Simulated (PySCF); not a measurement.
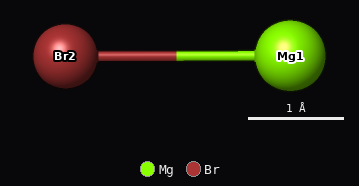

Figure 1. The input geometry (ball-and-stick view, seen on its broad side; atoms are numbered from 1 in the order of the input). Sticks mark near contacts.

## Run report: MgBr, geometry relaxation

The run: geometry relaxation of MgBr, multiplicity 2. Method and program: HF/def2-TZVPPD, UHF (PySCF 2.14.0).

The geometry comes from this level: PBE0-D4/def2-TZVP. Figures and captions count atoms from 1; the log counts them from 0 in places.

Input file (calc.py)
```python
# [Mg][Br]
from pyscf import gto
from pyscf.geomopt.geometric_solver import kernel as optimise

mol = gto.Mole()
mol.atom = '''
Mg      -0.994600       0.306400      -0.519100
Br       1.024100      -0.366500       0.523200
'''
mol.verbose = 3
mol.spin = 1
mol.basis = 'def2-tzvppd'
mol.max_memory = 1860
mol.build()

mf = mol.UHF()
mf.conv_tol = 1e-10
converged, mol_eq = optimise(mf, maxsteps=60, convergence_set='GAU_TIGHT')
print('converged:', converged)
print(mol_eq.tostring())

mf.reset(mol_eq)
mol = mol_eq
mf.kernel()
if not mf.converged:
    mf = mf.newton().run(mf.mo_coeff, mf.mo_occ)
e_tot = mf.e_tot
print('Final energy', e_tot)
```

Hardware: 1 thread of Intel Xeon (Sapphire Rapids), 16 GiB of memory available, shared host.

Launch command:
```bash
OMP_NUM_THREADS=1 python calc.py
```

The program's output
```
#|     Arguments passed to driver run_optimizer():      |#
convergence_set           GAU_TIGHT
customengine              <pyscf.geomopt.geometric_solver.PySCFEngine object>
maxiter                   60
----------------------------------------------------------
Custom engine selected.
Bonds will be generated from interatomic distances less than 1.20 times sum of covalent radii
6 internal coordinates being used (instead of 6 Cartesians)
Internal coordinate system (atoms numbered from 1):
Distance 1-2
Translation-X 1-2
Translation-Y 1-2
Translation-Z 1-2
Rotation-A 1-2
Rotation-B 1-2
Rotation-C 1-2
<class 'geometric.internal.Distance'> : 1
<class 'geometric.internal.TranslationX'> : 1
<class 'geometric.internal.TranslationY'> : 1
<class 'geometric.internal.TranslationZ'> : 1
<class 'geometric.internal.RotationA'> : 1
<class 'geometric.internal.RotationB'> : 1
<class 'geometric.internal.RotationC'> : 1
> ===== Optimization Info: ====
> Job type: Energy minimization
> Maximum number of optimization cycles: 60
> Initial / maximum trust radius (Angstrom): 0.100 / 0.300
> Convergence Criteria:
> Will converge when all 5 criteria are reached:
>  |Delta-E| < 1.00e-06
>  RMS-Grad  < 1.00e-05
>  Max-Grad  < 1.50e-05
>  RMS-Disp  < 4.00e-05
>  Max-Disp  < 6.00e-05
> === End Optimization Info ===

Geometry optimization cycle 1
Cartesian coordinates (Angstrom)
 Atom        New coordinates             dX        dY        dZ
  Mg  -0.994600   0.306400  -0.519100    0.000000  0.000000  0.000000
  Br   1.024100  -0.366500   0.523200    0.000000  0.000000  0.000000

WARN: Mole.unit (angstrom) is changed to Bohr

WARN: HOMO -0.159650172204589 >= LUMO -0.159650172204589

converged SCF energy = -2772.0968754921  <S^2> = 0.7513186  2S+1 = 2.0013182
--------------- UHF_Scanner gradients ---------------
         x                y                z
0 Mg     0.0015105234    -0.0005035078     0.0007799170
1 Br    -0.0015105234     0.0005035078    -0.0007799170
----------------------------------------------
cycle 1: E = -2772.09687549  dE = -2772.1  norm(grad) = 0.00250738
Step    0 : Gradient = 1.773e-03/1.773e-03 (rms/max) Energy = -2772.0968754921
Hessian Eigenvalues: 5.00000e-02 5.00000e-02 5.00000e-02 ... 5.00000e-02 5.00000e-02 1.23937e-01

Geometry optimization cycle 2
Cartesian coordinates (Angstrom)
 Atom        New coordinates             dX        dY        dZ
  Mg  -0.997825   0.307475  -0.520765   -0.003225  0.001075 -0.001665
  Br   1.027325  -0.367575   0.524865    0.003225 -0.001075  0.001665
converged SCF energy = -2772.09689076724  <S^2> = 0.75133301  2S+1 = 2.0013326
--------------- UHF_Scanner gradients ---------------
         x                y                z
0 Mg     0.0003147058    -0.0001049019     0.0001624896
1 Br    -0.0003147058     0.0001049019    -0.0001624896
----------------------------------------------
cycle 2: E = -2772.09689077  dE = -1.52751e-05  norm(grad) = 0.000522393
Step    1 : Displace = 3.785e-03/3.785e-03 (rms/max) Trust = 1.000e-01 (=) Grad = 3.694e-04/3.694e-04 (rms/max) E (change) = -2772.0968907672 (-1.528e-05) Quality = 1.204
Hessian Eigenvalues: 5.00000e-02 5.00000e-02 5.00000e-02 ... 5.00000e-02 5.00000e-02 9.81153e-02

Geometry optimization cycle 3
Cartesian coordinates (Angstrom)
 Atom        New coordinates             dX        dY        dZ
  Mg  -0.998673   0.307758  -0.521203   -0.000849  0.000283 -0.000438
  Br   1.028173  -0.367858   0.525303    0.000849 -0.000283  0.000438
converged SCF energy = -2772.0968914744  <S^2> = 0.75133692  2S+1 = 2.0013365
--------------- UHF_Scanner gradients ---------------
         x                y                z
0 Mg     0.0000057350    -0.0000019117     0.0000029611
1 Br    -0.0000057350     0.0000019117    -0.0000029611
----------------------------------------------
cycle 3: E = -2772.09689147  dE = -7.07168e-07  norm(grad) = 9.51983e-06
Step    2 : Displace = 9.961e-04/9.961e-04 (rms/max) Trust = 1.414e-01 (+) Grad = 6.732e-06/6.732e-06 (rms/max) E (change) = -2772.0968914744 (-7.072e-07) Quality = 1.017
Hessian Eigenvalues: 5.00000e-02 5.00000e-02 5.00000e-02 ... 5.00000e-02 5.00000e-02 9.63273e-02

Geometry optimization cycle 4
Cartesian coordinates (Angstrom)
 Atom        New coordinates             dX        dY        dZ
  Mg  -0.998689   0.307763  -0.521211   -0.000016  0.000005 -0.000008
  Br   1.028189  -0.367863   0.525311    0.000016 -0.000005  0.000008
converged SCF energy = -2772.09689147465  <S^2> = 0.75133707  2S+1 = 2.0013366
--------------- UHF_Scanner gradients ---------------
         x                y                z
0 Mg     0.0000000314    -0.0000000105     0.0000000162
1 Br    -0.0000000314     0.0000000105    -0.0000000162
----------------------------------------------
cycle 4: E = -2772.09689147  dE = -2.47383e-10  norm(grad) = 5.20939e-08
```

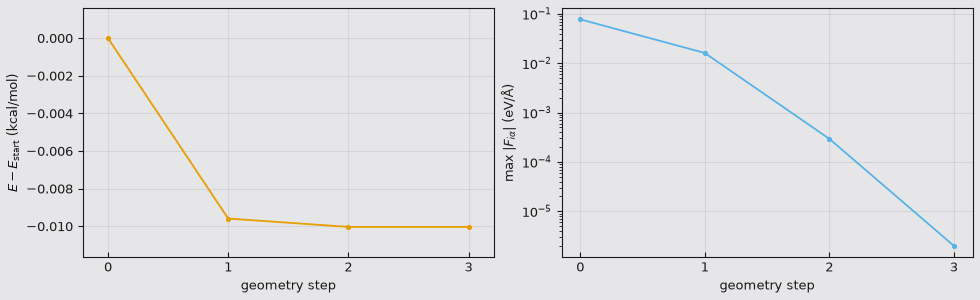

Figure 2. Progress of the relaxation, step by step (steps are counted from 0). The largest moves after the best rigid fit, 0.005 Å, are those of Mg1 and Br2. Largest moves by element: Br 0.005 Å, Mg 0.005 Å. Among the contacts that change: Mg1–Br2 2.369 → 2.379 Å. Over 3 geometry steps the energy falls by 0.01 kcal/mol. The largest force component goes from 0.078 to under 0.0001 eV/Å. (Atoms are counted from 1 in the order of the input.)

```
Step    3 : Displace = 1.849e-05/1.849e-05 (rms/max) Trust = 2.000e-01 (+) Grad = 3.684e-08/3.684e-08 (rms/max) E (change) = -2772.0968914747 (-2.474e-10) Quality = 1.052
Hessian Eigenvalues: 5.00000e-02 5.00000e-02 5.00000e-02 ... 5.00000e-02 5.00000e-02 9.63273e-02
Converged! =D

converged: True
Mg         -0.99868920        0.30776307       -0.52121134
Br          1.02818920       -0.36786307        0.52531134

WARN: HOMO -0.160358689131474 >= LUMO -0.160358689131474

converged SCF energy = -2772.09689147464  <S^2> = 0.75133709  2S+1 = 2.0013366
Final energy -2772.0968914746427
```

Trajectory as extended XYZ (Å, eV, eV/Å), 4 frames, from step=0 to step=3
```
2
Properties=species:S:1:pos:R:3:forces:R:3 step=0 energy=-75432.59879
Mg   -0.9946    0.3064   -0.5191   -0.0777   0.0259  -0.0401
Br    1.0241   -0.3665    0.5232    0.0777  -0.0259   0.0401
2
Properties=species:S:1:pos:R:3:forces:R:3 step=1 energy=-75432.59921
Mg   -0.9978    0.3075   -0.5208   -0.0162   0.0054  -0.0084
Br    1.0273   -0.3676    0.5249    0.0162  -0.0054   0.0084
2
Properties=species:S:1:pos:R:3:forces:R:3 step=2 energy=-75432.59923
Mg   -0.9987    0.3078   -0.5212   -0.0003   0.0001  -0.0002
Br    1.0282   -0.3679    0.5253    0.0003  -0.0001   0.0002
2
Properties=species:S:1:pos:R:3:forces:R:3 step=3 energy=-75432.59923
Mg   -0.9987    0.3078   -0.5212    0.0000   0.0000   0.0000
Br    1.0282   -0.3679    0.5253    0.0000   0.0000   0.0000
```

Summary

| quantity | value |
| --- | --- |
| outcome | converged |
| total energy | −2772.096891 hartree |
| basis functions | 92 |
| ⟨S²⟩ | 0.751 |
| dipole moment | 3.62 D |
| wall time | 34 s |
| peak memory | 0.21 GiB |
